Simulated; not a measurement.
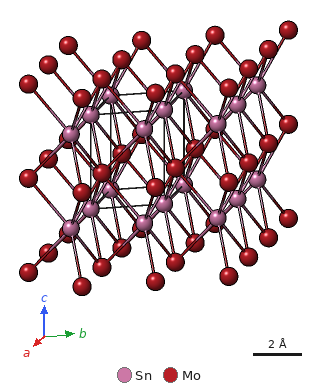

Starting structure of crystalline SnMo (built on the tungsten carbide_187 type). A ball-and-stick model of the cell of the calculation, repeated 2 × 2 × 1 with one cell outlined, seen slightly off an axis.

Case: tungsten carbide type (P-6m2, No. 187).

All numbers below come from an electronic-structure code, DFT r2SCAN, scalar-relativistic, plane waves, PAW.

Input file:
```yaml
crystal:
  lattice:
    - [3.2281709647, 0.0, 0.0]
    - [-1.6140854824, 2.7956780632, 0.0]
    - [0.0, 0.0, 4.1510473765]
  atoms:
    - { symbol: Sn, position: [0.0, 0.0, 0.0] }
    - { symbol: Mo, position: [0.6666666667, 0.3333333333, 0.5] }
basis:
  ecutwfc: 500
kpoints:
  mp_grid: { grid: [18, 18, 14] }
hamiltonian:
  xc: r2scan
scf:
  occupations: { method: gaussian, width: 0.1 }
output:
  forces: true
  stress: true
  eigenvalues: true
relax:
  adjacent_minimum: "off"
  f_tol: 0.01
  max_steps: 80
  cell: { stress_tol: 0.05 }
```

Launched with:
```bash
dft run input.yaml --threads 1 --pin off --max-ram 2560MiB --backend cpu --events-out ev --progress --plain --runs-dir out
```

Where does the relaxation end?

After 2 accepted moves (4 points after the start) the energy has fallen by 0.9 meV per cell of the calculation. All forces vanish by symmetry, so only the cell relaxes. Pressure: 0.03 GPa at the start and −0.01 GPa at the end. The line search rejected the trial step at point 2 of the run, counted from 0. The SCF was repeated once at an unchanged geometry on a basis and grid sized afresh for the cell, which shifted the energy by less than 0.05 meV per cell of the calculation at most. No atom moves by more than 0.005 Å relative to the cell. The volume changes by −0.2 %, with a = b 3.228 → 3.211 Å (−0.5 %), c 4.151 → 4.184 Å (+0.8 %). Near-neighbour distances that change, for instance: Sn1–Mo2 2.790 → 2.795 Å. The space group stays P-6m2 (No. 187).

The structure at the end:

```
CELL_PARAMETERS angstrom
3.21135 0.00000 0.00000
-1.60568 2.78111 0.00000
0.00000 0.00000 4.18429
ATOMIC_POSITIONS crystal
Sn 0.00000 0.00000 0.00000
Mo 0.66667 0.33333 0.50000
```

Run time: the r2SCAN cell relaxation behind this (2 atoms in its input) took 1.7 min of wall time on one thread of Intel Xeon 6975P-C (Granite Rapids), with a peak memory of 0.71 GiB. The host was shared, and the program was a development build.
